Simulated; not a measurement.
## Electronic structure of CBClSi in real space

Input

```
crystal:
  periodic: [false, false, false]
  atoms:
    - {symbol: C, position_ang: [0.000000, 0.000000, -0.691323]}
    - {symbol: B, position_ang: [0.000000, 0.000000, 0.694029]}
    - {symbol: Cl, position_ang: [0.000000, 0.000000, 2.387215]}
    - {symbol: Si, position_ang: [0.000000, 0.000000, -2.389921]}
basis:
  gaussian: {orbitals: def2-TZVPD}
hamiltonian: {xc: pbe0}
output: {forces: true, orbitals: {seedname: orbitals}}
magnetization: {spin_polarized: false, initial_magnetization: 0}
```

Run with:

```sh
dft run input.yaml --threads 1 --pin off --max-ram 2610MiB --events-out events.jsonl --progress --plain --runs-dir runs
```

Geometry: PBE-D3(BJ)/def2-SVP.

The calculation used isolated molecule in a Gaussian basis; Kohn-Sham density functional theory, functional PBE0.

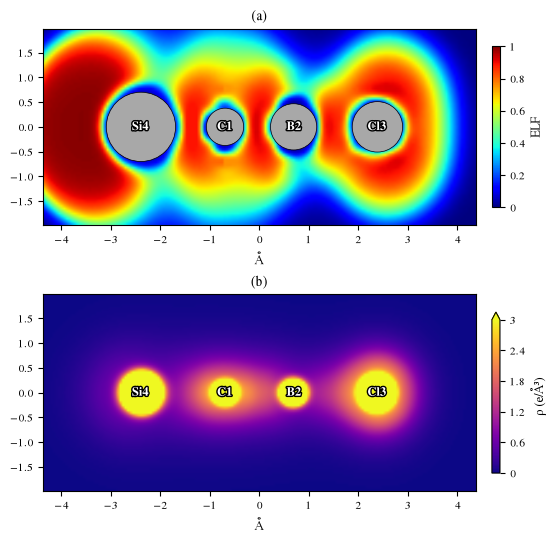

Figure 1. (a) electron localisation function; (b) total electron density on a plane that holds the molecular axis. Grey discs cover the atomic cores in the ELF map.

**Read the bonding off the picture.**

Atoms in the plane: C, B, Cl and Si. C–B (1.39 Å): the density is about 1.8 e/Å³ at the midpoint; the ELF peaks at about 0.90 between the atoms (a covalent bond). B–Cl (1.69 Å): ρ is about 1.5 e/Å³ halfway; the ELF peaks at about 0.90 between the atoms; a polar covalent bond. C–Si (1.70 Å): ρ is about 1.2 e/Å³ halfway; the ELF peaks at about 0.90 between the atoms; a covalent bond. The ELF also peaks beside Cl3 and Si4, away from the bonds: lone-pair regions.

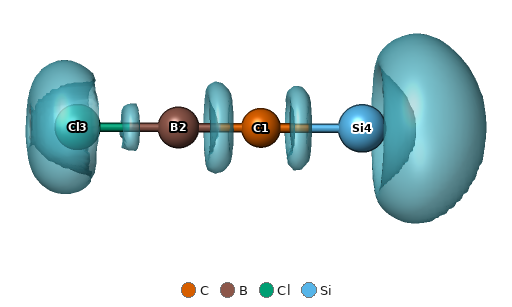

Figure 2. Isosurface of the electron localisation function at 0.85 (cyan), seen from one side. Core shells and regions of very low density are left out.

**Describe the localisation domains.**

The ELF exceeds this value in one region between bonded B–C atoms (shared pairs), one region between bonded B–Cl atoms (shared pairs), one region between bonded C–Si atoms (shared pairs), one ring or bowl of non-bonding electrons around Cl and one lobe on Si, pointing away from the bonds (lone pairs).

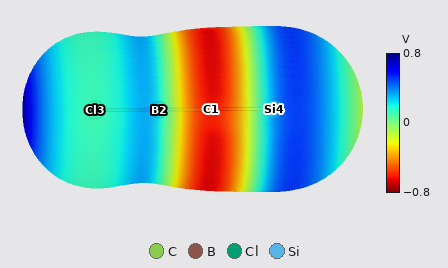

Figure 3. The electrostatic potential painted on the density surface at 0.001 e/bohr³, seen across its widest extent; red is negative and blue positive.

**Which sites attract a positive test charge, and which a negative one?**

A positive charge is drawn to the negative regions and a negative charge to the positive ones. The most negative region (about −0.7 V) lies over C1, the most positive (about +0.7 V) over Cl3. Cl3 shows a σ-hole: about +0.7 V at the tip opposite its bond, against about +0.1 V on its flanks.

Run time: the run behind this (4 atoms in its input) needed 10 s of wall time on one thread of Intel Xeon at 2.5 GHz (Skylake/Cascade Lake). The host was shared, and the program was a development build.
